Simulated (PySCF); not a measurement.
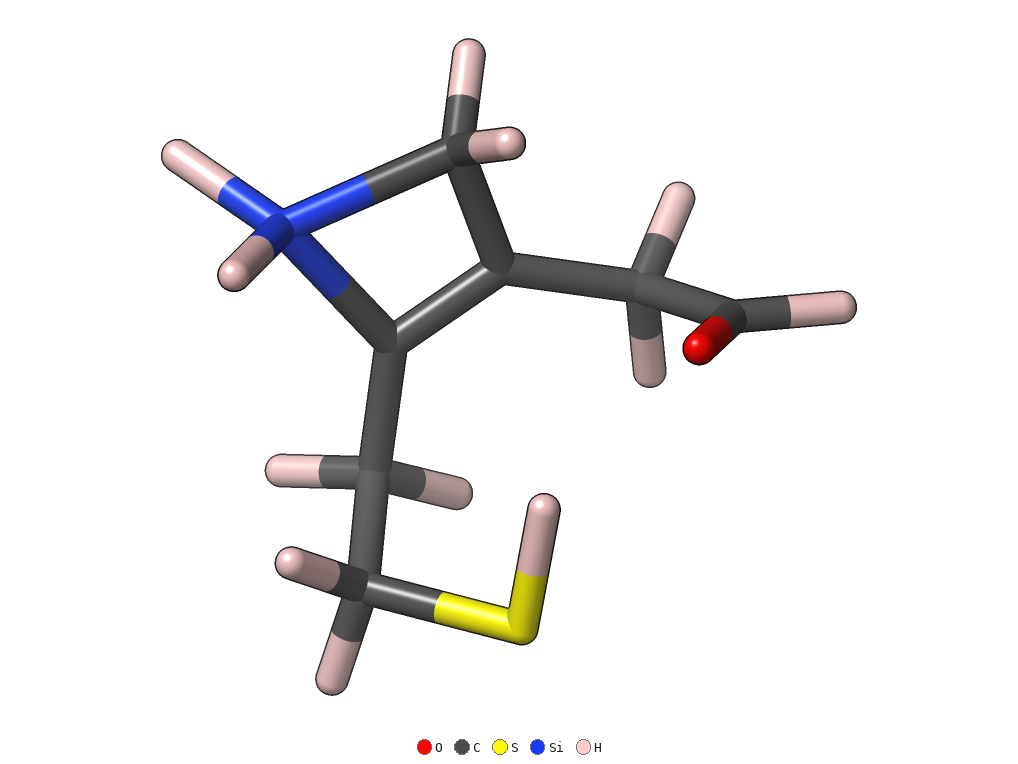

The geometry was computed by an optimisation with GFN2-xTB. No frequency run is at hand to confirm it as a minimum. Properties computed with PBE0/pcSseg-1, gas phase (PySCF 2.14.0).

Question: What is the HOMO energy (Kohn–Sham orbital)?

Answer: −6.57 eV.

Question: Give the LUMO energy (Kohn–Sham orbital) at this level.

Answer: −0.94 eV.

Question: Estimate the dipole moment.

Answer: 3.42 D.

The geometry is semi-empirical. Around Si such bond lengths and angles can be off by a tenth of an ångström or more and by several degrees, and values that hang on the shape move with them.

Run time: the PBE0/pcSseg-1 NMR shielding run behind this (22 atoms in its input) took 2 min of wall time on one thread of Arm Neoverse N1, with a peak memory of 1.1 GiB. The host was shared with other jobs.
